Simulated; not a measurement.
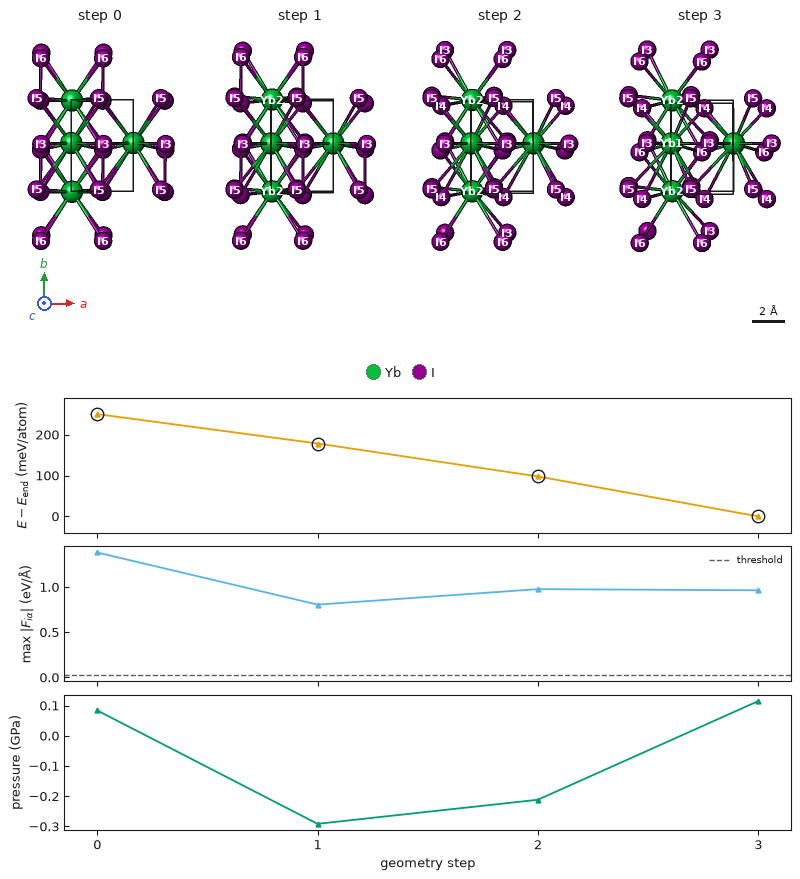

Frames of a relaxation of a crystal of YbI$_{2}$ (a generated structure, set up in P1) (coarse preliminary run), marked on the history of the run. A ball-and-stick model of the cell of the calculation, seen along the c axis.

Theory: DFT PBE, scalar-relativistic, plane waves, PAW. (plane-wave cutoff 420 eV; k-point mesh 6 × 4 × 2; occupations gaussian; smearing width 0.2 eV; no spin polarisation; cell and atoms relaxed; force threshold 0.025 eV/Å; at most 60 steps)

> What happens along the run?

The run was cut off at its time limit before the relaxation converged, so the last structure is only a point on the way. The atom that moves furthest relative to the cell is I5 (0.53 Å roughly along [−3 1 0]). By element the largest moves are I 0.53 Å, Yb 0.13 Å. The drawn cell changes as follows: a 3.935 → 3.947 Å (+0.3 %), b 5.777 → 5.743 Å (−0.6 %), c 10.205 → 9.991 Å (−2.1 %), α 89.6° → 91.8°, β 90.6° → 90.9°; the volume changes by −2.4 %. Among the contacts that change: Yb2–I3 3.807 → 3.343 Å, Yb1–I4 3.674 → 3.217 Å, I4–I6 3.129 → 3.503 Å, Yb1–I4 (another image) 3.704 → 3.367 Å. Among the angles between lasting bonds that change: I5–Yb1–I5 95.1° → 105.7°, Yb1–I5–Yb1 95.1° → 105.7°, Yb1–I5–Yb2 105.8° → 115.7°. The space group stays P1 (No. 1). Over 3 geometry steps the energy falls by 250 meV per atom. Largest force component: 1.4 eV/Å at the start, 0.96 eV/Å at the end. Pressure: 0.08 GPa at the start and 0.11 GPa at the end. From step 0 to 1: I4 moves most (0.20 Å), volume −0.2 %, energy −71.9 meV per atom. From step 1 to 2: I5 moves most (0.20 Å), volume −1.0 %, energy −80.6 meV per atom. From step 2 to 3: I5 moves most (0.20 Å), volume −1.3 %, energy −97.8 meV per atom.

```
step  E − E(0), meV/atom  largest force component, eV/Å  pressure, GPa  volume, Å³/atom
   0                0.00                         1.3823           0.08           38.666
   1              -71.93                         0.8058          -0.29           38.606
   2             -152.52                         0.9770          -0.21           38.236
   3             -250.30                         0.9644           0.11           37.725
```

Limits of the set-up: 4f states are treated without a Hubbard U.

The PBE cell relaxation behind this (6 atoms in its input) was stopped at its time limit after 5.7 min of wall time on one thread of Arm Neoverse V1, with a peak memory of 0.62 GiB. Command: `dft run input.yaml --threads 1 --pin off --max-ram 2048MiB --backend cpu --events-out ev --progress --plain --runs-dir out`. The host was shared, and the program was a development build.
